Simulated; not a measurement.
# Run report: GeH5Cl, molecular dynamics (part 1 of 3)

The run: molecular dynamics of GeH5Cl. Method and program: RKS PBE/def2-SVP.

It belongs to a series of runs on one base structure; here: dynamics from the highest image of the converged band. Figures and captions count atoms from 1; the log counts them from 0 in places.

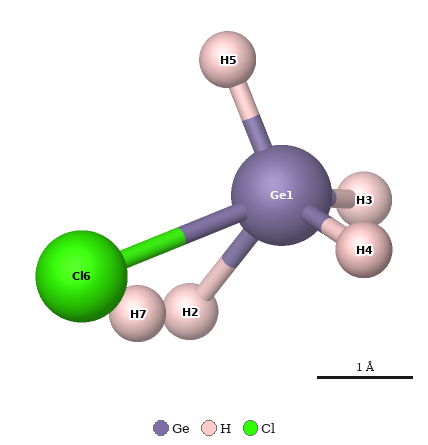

*The starting structure (ball-and-stick view, seen at a tilt; atoms are numbered from 1 in the order of the input). Sticks mark near contacts.*

Bond lengths as drawn: Cl–Ge 2.61 Å and Ge–H 1.54 to 1.87 Å.

Input file:
```yaml
crystal:
  periodic: [false, false, false]
  atoms:
    - { symbol: Ge, position_ang: [-0.197498, 0.0, -0.095223] }
    - { symbol: H, position_ang: [0.044582, 0.0, 1.762311] }
    - { symbol: H, position_ang: [1.365673, 0.0, 0.015281] }
    - { symbol: H, position_ang: [-0.60813, 1.332808, -0.754214] }
    - { symbol: H, position_ang: [-0.60813, -1.332808, -0.754214] }
    - { symbol: Cl, position_ang: [-2.494873, 0.0, 1.141974] }
    - { symbol: H, position_ang: [-0.871724, 0.0, 1.772484] }
basis:
  gaussian: { orbitals: def2-SVP }
hamiltonian:
  xc: pbe
md:
  timestep: 0.5
  n_steps: 200
  ensemble: nve
  temperature: 100.0
  initial_velocities: maxwell_boltzmann
  seed: 10056
```

Hardware: 1 thread of Arm Neoverse V1, 24 GiB of memory available, shared host.

Command:
```bash
dft run input.yaml --threads 1 --pin off --max-ram 2048MiB --backend cpu --events-out ev --progress --plain --runs-dir out
```

The program's output:
```
Engine: dft, aarch64-unknown-linux-gnu
Functional definition: PBE
  parameter kappa = 0.804
  parameter beta = 0.06672455060314922
  exchange = pbe_x(kappa = kappa, mu = beta*pi^2/3)
  correlation = pbe_c(beta = beta)
836 factors; their error is unknown
mean field evaluation 1: about -69094.0778 eV, gradient 2.6e1 eV
mean field evaluation 2: about -69092.7309 eV, gradient 3.7e1 eV
mean field evaluation 4: about -69095.1513 eV, gradient 2.3e0 eV
mean field evaluation 8: about -69095.1179 eV, gradient 1.4e-2 eV
mean field -69095.11793485 eV, -2539.1987497527 hartree, gradient 2.3e-5 eV, S^2 0.000000; 0 other end points of the search recorded, 0 dependent functions left out
the calculation of the forces begins
reference -69095.11796539 eV, -2539.1987508751 hartree; 27, 27 occupied and 48, 48 virtual orbitals, 836 factors
md step     0: t =     0.00 fs  T =   100.0 K  F+E_penalty+E_count = -69095.11793485 eV  E_kin = 0.064630 eV  conserved = -69095.05330485 eV  (25 SCF iters)
these checks for a lower state are left out or cut short: starts, cluster_reference, orbital_swaps, neighbouring_geometries, increment
836 factors; their error is unknown
mean field evaluation 16: about -69095.1627 eV, gradient 3.8e-1 eV
mean field -69095.11765418 eV, -2539.1987394383 hartree, gradient 2.2e-5 eV, S^2 0.000000; 0 other end points of the search recorded, 0 dependent functions left out
the calculation of the forces begins
reference -69095.11768471 eV, -2539.1987405600 hartree; 27, 27 occupied and 48, 48 virtual orbitals, 836 factors
md step     1: t =     0.50 fs  T =    99.6 K  F+E_penalty+E_count = -69095.11765418 eV  E_kin = 0.064352 eV  conserved = -69095.05330227 eV  (27 SCF iters)
[... from here on the SCF iterations and repeated set-up lines of each step are left out, up to the last step ...]
md step     2: t =     1.00 fs  T =    97.6 K  F+E_penalty+E_count = -69095.11637307 eV  E_kin = 0.063079 eV  conserved = -69095.05329381 eV  (27 SCF iters)
md step     3: t =     1.50 fs  T =    94.3 K  F+E_penalty+E_count = -69095.11422558 eV  E_kin = 0.060945 eV  conserved = -69095.05328073 eV  (27 SCF iters)
md step     4: t =     2.00 fs  T =    90.0 K  F+E_penalty+E_count = -69095.11141766 eV  E_kin = 0.058152 eV  conserved = -69095.05326527 eV  (27 SCF iters)
md step     5: t =     2.50 fs  T =    85.0 K  F+E_penalty+E_count = -69095.10819196 eV  E_kin = 0.054942 eV  conserved = -69095.05325019 eV  (26 SCF iters)
md step     6: t =     3.00 fs  T =    79.8 K  F+E_penalty+E_count = -69095.10478478 eV  E_kin = 0.051547 eV  conserved = -69095.05323805 eV  (26 SCF iters)
md step     7: t =     3.50 fs  T =    74.5 K  F+E_penalty+E_count = -69095.10138585 eV  E_kin = 0.048155 eV  conserved = -69095.05323068 eV  (26 SCF iters)
md step     8: t =     4.00 fs  T =    69.4 K  F+E_penalty+E_count = -69095.09811120 eV  E_kin = 0.044883 eV  conserved = -69095.05322840 eV  (26 SCF iters)
md step     9: t =     4.50 fs  T =    64.6 K  F+E_penalty+E_count = -69095.09499752 eV  E_kin = 0.041767 eV  conserved = -69095.05323019 eV  (21 SCF iters)
md step    10: t =     5.00 fs  T =    60.0 K  F+E_penalty+E_count = -69095.09201770 eV  E_kin = 0.038784 eV  conserved = -69095.05323402 eV  (22 SCF iters)
md step    11: t =     5.50 fs  T =    55.5 K  F+E_penalty+E_count = -69095.08911213 eV  E_kin = 0.035875 eV  conserved = -69095.05323749 eV  (22 SCF iters)
md step    12: t =     6.00 fs  T =    51.0 K  F+E_penalty+E_count = -69095.08622527 eV  E_kin = 0.032987 eV  conserved = -69095.05323874 eV  (22 SCF iters)
md step    13: t =     6.50 fs  T =    46.6 K  F+E_penalty+E_count = -69095.08333666 eV  E_kin = 0.030100 eV  conserved = -69095.05323643 eV  (22 SCF iters)
md step    14: t =     7.00 fs  T =    42.2 K  F+E_penalty+E_count = -69095.08048073 eV  E_kin = 0.027250 eV  conserved = -69095.05323046 eV  (22 SCF iters)
md step    15: t =     7.50 fs  T =    38.0 K  F+E_penalty+E_count = -69095.07775086 eV  E_kin = 0.024530 eV  conserved = -69095.05322130 eV  (22 SCF iters)
md step    16: t =     8.00 fs  T =    34.2 K  F+E_penalty+E_count = -69095.07529118 eV  E_kin = 0.022081 eV  conserved = -69095.05321012 eV  (22 SCF iters)
md step    17: t =     8.50 fs  T =    31.1 K  F+E_penalty+E_count = -69095.07327830 eV  E_kin = 0.020080 eV  conserved = -69095.05319841 eV  (21 SCF iters)
md step    18: t =     9.00 fs  T =    28.9 K  F+E_penalty+E_count = -69095.07189791 eV  E_kin = 0.018710 eV  conserved = -69095.05318769 eV  (22 SCF iters)
md step    19: t =     9.50 fs  T =    28.1 K  F+E_penalty+E_count = -69095.07131994 eV  E_kin = 0.018140 eV  conserved = -69095.05317945 eV  (21 SCF iters)
md step    20: t =    10.00 fs  T =    28.6 K  F+E_penalty+E_count = -69095.07167520 eV  E_kin = 0.018500 eV  conserved = -69095.05317491 eV  (22 SCF iters)
md step    21: t =    10.50 fs  T =    30.7 K  F+E_penalty+E_count = -69095.07303608 eV  E_kin = 0.019861 eV  conserved = -69095.05317493 eV  (24 SCF iters)
md step    22: t =    11.00 fs  T =    34.4 K  F+E_penalty+E_count = -69095.07540386 eV  E_kin = 0.022224 eV  conserved = -69095.05317981 eV  (23 SCF iters)
md step    23: t =    11.50 fs  T =    39.5 K  F+E_penalty+E_count = -69095.07870544 eV  E_kin = 0.025516 eV  conserved = -69095.05318910 eV  (28 SCF iters)
md step    24: t =    12.00 fs  T =    45.8 K  F+E_penalty+E_count = -69095.08280264 eV  E_kin = 0.029601 eV  conserved = -69095.05320117 eV  (28 SCF iters)
md step    25: t =    12.50 fs  T =    53.1 K  F+E_penalty+E_count = -69095.08751797 eV  E_kin = 0.034304 eV  conserved = -69095.05321377 eV  (28 SCF iters)
md step    26: t =    13.00 fs  T =    61.0 K  F+E_penalty+E_count = -69095.09267501 eV  E_kin = 0.039452 eV  conserved = -69095.05322329 eV  (27 SCF iters)
md step    27: t =    13.50 fs  T =    69.5 K  F+E_penalty+E_count = -69095.09815261 eV  E_kin = 0.044926 eV  conserved = -69095.05322623 eV  (27 SCF iters)
md step    28: t =    14.00 fs  T =    78.5 K  F+E_penalty+E_count = -69095.10393799 eV  E_kin = 0.050718 eV  conserved = -69095.05322017 eV  (27 SCF iters)
md step    29: t =    14.50 fs  T =    88.1 K  F+E_penalty+E_count = -69095.11016068 eV  E_kin = 0.056955 eV  conserved = -69095.05320532 eV  (27 SCF iters)
md step    30: t =    15.00 fs  T =    98.9 K  F+E_penalty+E_count = -69095.11708441 eV  E_kin = 0.063899 eV  conserved = -69095.05318551 eV  (27 SCF iters)
md step    31: t =    15.50 fs  T =   111.2 K  F+E_penalty+E_count = -69095.12504412 eV  E_kin = 0.071877 eV  conserved = -69095.05316759 eV  (27 SCF iters)
md step    32: t =    16.00 fs  T =   125.6 K  F+E_penalty+E_count = -69095.13433892 eV  E_kin = 0.081180 eV  conserved = -69095.05315884 eV  (27 SCF iters)
md step    33: t =    16.50 fs  T =   142.3 K  F+E_penalty+E_count = -69095.14512061 eV  E_kin = 0.091957 eV  conserved = -69095.05316346 eV  (27 SCF iters)
md step    34: t =    17.00 fs  T =   161.2 K  F+E_penalty+E_count = -69095.15733283 eV  E_kin = 0.104153 eV  conserved = -69095.05317968 eV  (27 SCF iters)
md step    35: t =    17.50 fs  T =   181.9 K  F+E_penalty+E_count = -69095.17074022 eV  E_kin = 0.117540 eV  conserved = -69095.05320012 eV  (27 SCF iters)
md step    36: t =    18.00 fs  T =   204.0 K  F+E_penalty+E_count = -69095.18504347 eV  E_kin = 0.131829 eV  conserved = -69095.05321490 eV  (27 SCF iters)
md step    37: t =    18.50 fs  T =   227.2 K  F+E_penalty+E_count = -69095.20003186 eV  E_kin = 0.146816 eV  conserved = -69095.05321631 eV  (27 SCF iters)
md step    38: t =    19.00 fs  T =   251.4 K  F+E_penalty+E_count = -69095.21570463 eV  E_kin = 0.162503 eV  conserved = -69095.05320182 eV  (27 SCF iters)
md step    39: t =    19.50 fs  T =   277.2 K  F+E_penalty+E_count = -69095.23231093 eV  E_kin = 0.179136 eV  conserved = -69095.05317530 eV  (24 SCF iters)
md step    40: t =    20.00 fs  T =   305.0 K  F+E_penalty+E_count = -69095.25029175 eV  E_kin = 0.197146 eV  conserved = -69095.05314558 eV  (27 SCF iters)
md step    41: t =    20.50 fs  T =   335.8 K  F+E_penalty+E_count = -69095.27014406 eV  E_kin = 0.217021 eV  conserved = -69095.05312350 eV  (27 SCF iters)
md step    42: t =    21.00 fs  T =   370.0 K  F+E_penalty+E_count = -69095.29225040 eV  E_kin = 0.239131 eV  conserved = -69095.05311923 eV  (27 SCF iters)
md step    43: t =    21.50 fs  T =   407.8 K  F+E_penalty+E_count = -69095.31672531 eV  E_kin = 0.263587 eV  conserved = -69095.05313821 eV  (27 SCF iters)
md step    44: t =    22.00 fs  T =   449.0 K  F+E_penalty+E_count = -69095.34333663 eV  E_kin = 0.290159 eV  conserved = -69095.05317804 eV  (27 SCF iters)
md step    45: t =    22.50 fs  T =   492.5 K  F+E_penalty+E_count = -69095.37155201 eV  E_kin = 0.318326 eV  conserved = -69095.05322622 eV  (27 SCF iters)
md step    46: t =    23.00 fs  T =   537.6 K  F+E_penalty+E_count = -69095.40073652 eV  E_kin = 0.347474 eV  conserved = -69095.05326234 eV  (27 SCF iters)
md step    47: t =    23.50 fs  T =   583.6 K  F+E_penalty+E_count = -69095.43046258 eV  E_kin = 0.377196 eV  conserved = -69095.05326671 eV  (26 SCF iters)
md step    48: t =    24.00 fs  T =   630.6 K  F+E_penalty+E_count = -69095.46079811 eV  E_kin = 0.407565 eV  conserved = -69095.05323280 eV  (27 SCF iters)
md step    49: t =    24.50 fs  T =   679.6 K  F+E_penalty+E_count = -69095.49237506 eV  E_kin = 0.439196 eV  conserved = -69095.05317871 eV  (27 SCF iters)
md step    50: t =    25.00 fs  T =   731.8 K  F+E_penalty+E_count = -69095.52609369 eV  E_kin = 0.472953 eV  conserved = -69095.05314083 eV  (27 SCF iters)
md step    51: t =    25.50 fs  T =   788.2 K  F+E_penalty+E_count = -69095.56256331 eV  E_kin = 0.509412 eV  conserved = -69095.05315090 eV  (27 SCF iters)
md step    52: t =    26.00 fs  T =   848.6 K  F+E_penalty+E_count = -69095.60163570 eV  E_kin = 0.548426 eV  conserved = -69095.05320949 eV  (26 SCF iters)
md step    53: t =    26.50 fs  T =   911.5 K  F+E_penalty+E_count = -69095.64240477 eV  E_kin = 0.589121 eV  conserved = -69095.05328404 eV  (26 SCF iters)
md step    54: t =    27.00 fs  T =   975.4 K  F+E_penalty+E_count = -69095.68370446 eV  E_kin = 0.630372 eV  conserved = -69095.05333264 eV  (27 SCF iters)
md step    55: t =    27.50 fs  T =  1038.9 K  F+E_penalty+E_count = -69095.72475355 eV  E_kin = 0.671421 eV  conserved = -69095.05333226 eV  (27 SCF iters)
md step    56: t =    28.00 fs  T =  1102.0 K  F+E_penalty+E_count = -69095.76551924 eV  E_kin = 0.712229 eV  conserved = -69095.05329032 eV  (27 SCF iters)
md step    57: t =    28.50 fs  T =  1165.7 K  F+E_penalty+E_count = -69095.80661819 eV  E_kin = 0.753382 eV  conserved = -69095.05323586 eV  (24 SCF iters)
md step    58: t =    29.00 fs  T =  1231.1 K  F+E_penalty+E_count = -69095.84887663 eV  E_kin = 0.795675 eV  conserved = -69095.05320205 eV  (26 SCF iters)
md step    59: t =    29.50 fs  T =  1299.1 K  F+E_penalty+E_count = -69095.89281468 eV  E_kin = 0.839604 eV  conserved = -69095.05321058 eV  (26 SCF iters)
md step    60: t =    30.00 fs  T =  1369.4 K  F+E_penalty+E_count = -69095.93830022 eV  E_kin = 0.885036 eV  conserved = -69095.05326434 eV  (26 SCF iters)
md step    61: t =    30.50 fs  T =  1440.8 K  F+E_penalty+E_count = -69095.98451429 eV  E_kin = 0.931171 eV  conserved = -69095.05334307 eV  (25 SCF iters)
md step    62: t =    31.00 fs  T =  1511.5 K  F+E_penalty+E_count = -69096.03026779 eV  E_kin = 0.976857 eV  conserved = -69095.05341088 eV  (25 SCF iters)
md step    63: t =    31.50 fs  T =  1580.0 K  F+E_penalty+E_count = -69096.07455941 eV  E_kin = 1.021127 eV  conserved = -69095.05343214 eV  (25 SCF iters)
md step    64: t =    32.00 fs  T =  1645.9 K  F+E_penalty+E_count = -69096.11711467 eV  E_kin = 1.063721 eV  conserved = -69095.05339413 eV  (26 SCF iters)
md step    65: t =    32.50 fs  T =  1710.1 K  F+E_penalty+E_count = -69096.15855400 eV  E_kin = 1.105230 eV  conserved = -69095.05332383 eV  (26 SCF iters)
md step    66: t =    33.00 fs  T =  1774.2 K  F+E_penalty+E_count = -69096.19996706 eV  E_kin = 1.146692 eV  conserved = -69095.05327481 eV  (26 SCF iters)
md step    67: t =    33.50 fs  T =  1839.4 K  F+E_penalty+E_count = -69096.24209547 eV  E_kin = 1.188805 eV  conserved = -69095.05329043 eV  (26 SCF iters)
md step    68: t =    34.00 fs  T =  1905.2 K  F+E_penalty+E_count = -69096.28470586 eV  E_kin = 1.231341 eV  conserved = -69095.05336461 eV  (26 SCF iters)
md step    69: t =    34.50 fs  T =  1970.0 K  F+E_penalty+E_count = -69096.32667966 eV  E_kin = 1.273232 eV  conserved = -69095.05344786 eV  (26 SCF iters)
md step    70: t =    35.00 fs  T =  2032.0 K  F+E_penalty+E_count = -69096.36674688 eV  E_kin = 1.313259 eV  conserved = -69095.05348831 eV  (25 SCF iters)
md step    71: t =    35.50 fs  T =  2090.1 K  F+E_penalty+E_count = -69096.40427935 eV  E_kin = 1.350813 eV  conserved = -69095.05346615 eV  (25 SCF iters)
md step    72: t =    36.00 fs  T =  2144.8 K  F+E_penalty+E_count = -69096.43960328 eV  E_kin = 1.386202 eV  conserved = -69095.05340167 eV  (23 SCF iters)
md step    73: t =    36.50 fs  T =  2197.7 K  F+E_penalty+E_count = -69096.47371060 eV  E_kin = 1.420376 eV  conserved = -69095.05333429 eV  (24 SCF iters)
md step    74: t =    37.00 fs  T =  2250.3 K  F+E_penalty+E_count = -69096.50764884 eV  E_kin = 1.454348 eV  conserved = -69095.05330053 eV  (24 SCF iters)
md step    75: t =    37.50 fs  T =  2303.3 K  F+E_penalty+E_count = -69096.54194917 eV  E_kin = 1.488632 eV  conserved = -69095.05331742 eV  (24 SCF iters)
md step    76: t =    38.00 fs  T =  2356.5 K  F+E_penalty+E_count = -69096.57635147 eV  E_kin = 1.522974 eV  conserved = -69095.05337756 eV  (23 SCF iters)
md step    77: t =    38.50 fs  T =  2408.3 K  F+E_penalty+E_count = -69096.60992361 eV  E_kin = 1.556473 eV  conserved = -69095.05345089 eV  (25 SCF iters)
md step    78: t =    39.00 fs  T =  2457.1 K  F+E_penalty+E_count = -69096.64153706 eV  E_kin = 1.588040 eV  conserved = -69095.05349694 eV  (23 SCF iters)
md step    79: t =    39.50 fs  T =  2502.0 K  F+E_penalty+E_count = -69096.67050185 eV  E_kin = 1.617017 eV  conserved = -69095.05348461 eV  (23 SCF iters)
md step    80: t =    40.00 fs  T =  2543.1 K  F+E_penalty+E_count = -69096.69702854 eV  E_kin = 1.643612 eV  conserved = -69095.05341682 eV  (25 SCF iters)
md step    81: t =    40.50 fs  T =  2582.1 K  F+E_penalty+E_count = -69096.72215774 eV  E_kin = 1.668820 eV  conserved = -69095.05333780 eV  (25 SCF iters)
md step    82: t =    41.00 fs  T =  2620.7 K  F+E_penalty+E_count = -69096.74707662 eV  E_kin = 1.693769 eV  conserved = -69095.05330736 eV  (26 SCF iters)
md step    83: t =    41.50 fs  T =  2659.6 K  F+E_penalty+E_count = -69096.77223833 eV  E_kin = 1.718888 eV  conserved = -69095.05335046 eV  (23 SCF iters)
md step    84: t =    42.00 fs  T =  2697.7 K  F+E_penalty+E_count = -69096.79698495 eV  E_kin = 1.743547 eV  conserved = -69095.05343794 eV  (22 SCF iters)
md step    85: t =    42.50 fs  T =  2733.2 K  F+E_penalty+E_count = -69096.81997925 eV  E_kin = 1.766468 eV  conserved = -69095.05351173 eV  (23 SCF iters)
md step    86: t =    43.00 fs  T =  2764.3 K  F+E_penalty+E_count = -69096.84007804 eV  E_kin = 1.786548 eV  conserved = -69095.05352979 eV  (23 SCF iters)
md step    87: t =    43.50 fs  T =  2790.5 K  F+E_penalty+E_count = -69096.85698333 eV  E_kin = 1.803493 eV  conserved = -69095.05348998 eV  (23 SCF iters)
md step    88: t =    44.00 fs  T =  2812.7 K  F+E_penalty+E_count = -69096.87129262 eV  E_kin = 1.817869 eV  conserved = -69095.05342340 eV  (23 SCF iters)
md step    89: t =    44.50 fs  T =  2832.5 K  F+E_penalty+E_count = -69096.88402993 eV  E_kin = 1.830659 eV  conserved = -69095.05337122 eV  (22 SCF iters)
md step    90: t =    45.00 fs  T =  2851.1 K  F+E_penalty+E_count = -69096.89600413 eV  E_kin = 1.842640 eV  conserved = -69095.05336365 eV  (23 SCF iters)
md step    91: t =    45.50 fs  T =  2868.5 K  F+E_penalty+E_count = -69096.90733590 eV  E_kin = 1.853928 eV  conserved = -69095.05340751 eV  (23 SCF iters)
md step    92: t =    46.00 fs  T =  2883.9 K  F+E_penalty+E_count = -69096.91735554 eV  E_kin = 1.863872 eV  conserved = -69095.05348306 eV  (23 SCF iters)
md step    93: t =    46.50 fs  T =  2895.5 K  F+E_penalty+E_count = -69096.92491539 eV  E_kin = 1.871364 eV  conserved = -69095.05355153 eV  (23 SCF iters)
md step    94: t =    47.00 fs  T =  2901.8 K  F+E_penalty+E_count = -69096.92899638 eV  E_kin = 1.875424 eV  conserved = -69095.05357272 eV  (24 SCF iters)
md step    95: t =    47.50 fs  T =  2902.4 K  F+E_penalty+E_count = -69096.92932269 eV  E_kin = 1.875793 eV  conserved = -69095.05352969 eV  (23 SCF iters)
md step    96: t =    48.00 fs  T =  2898.3 K  F+E_penalty+E_count = -69096.92660377 eV  E_kin = 1.873157 eV  conserved = -69095.05344663 eV  (22 SCF iters)
md step    97: t =    48.50 fs  T =  2891.5 K  F+E_penalty+E_count = -69096.92214606 eV  E_kin = 1.868766 eV  conserved = -69095.05337985 eV  (22 SCF iters)
md step    98: t =    49.00 fs  T =  2883.5 K  F+E_penalty+E_count = -69096.91699366 eV  E_kin = 1.863615 eV  conserved = -69095.05337839 eV  (23 SCF iters)
md step    99: t =    49.50 fs  T =  2874.5 K  F+E_penalty+E_count = -69096.91120242 eV  E_kin = 1.857760 eV  conserved = -69095.05344223 eV  (23 SCF iters)
md step   100: t =    50.00 fs  T =  2862.9 K  F+E_penalty+E_count = -69096.90384255 eV  E_kin = 1.850321 eV  conserved = -69095.05352178 eV  (23 SCF iters)
md step   101: t =    50.50 fs  T =  2847.2 K  F+E_penalty+E_count = -69096.89372894 eV  E_kin = 1.840168 eV  conserved = -69095.05356117 eV  (23 SCF iters)
md step   102: t =    51.00 fs  T =  2826.5 K  F+E_penalty+E_count = -69096.88027571 eV  E_kin = 1.826739 eV  conserved = -69095.05353642 eV  (23 SCF iters)
md step   103: t =    51.50 fs  T =  2801.2 K  F+E_penalty+E_count = -69096.86387713 eV  E_kin = 1.810412 eV  conserved = -69095.05346512 eV  (23 SCF iters)
md step   104: t =    52.00 fs  T =  2773.1 K  F+E_penalty+E_count = -69096.84565723 eV  E_kin = 1.792270 eV  conserved = -69095.05338748 eV  (23 SCF iters)
md step   105: t =    52.50 fs  T =  2744.1 K  F+E_penalty+E_count = -69096.82685291 eV  E_kin = 1.773511 eV  conserved = -69095.05334199 eV  (24 SCF iters)
md step   106: t =    53.00 fs  T =  2715.2 K  F+E_penalty+E_count = -69096.80821116 eV  E_kin = 1.754863 eV  conserved = -69095.05334790 eV  (23 SCF iters)
md step   107: t =    53.50 fs  T =  2686.5 K  F+E_penalty+E_count = -69096.78968222 eV  E_kin = 1.736284 eV  conserved = -69095.05339868 eV  (23 SCF iters)
```

Timing: the PBE/def2-SVP dynamics run behind this (7 atoms in its input) took 5.5 min (wall time) on one thread of Arm Neoverse V1. The machine was shared with other jobs. The program was a development build.
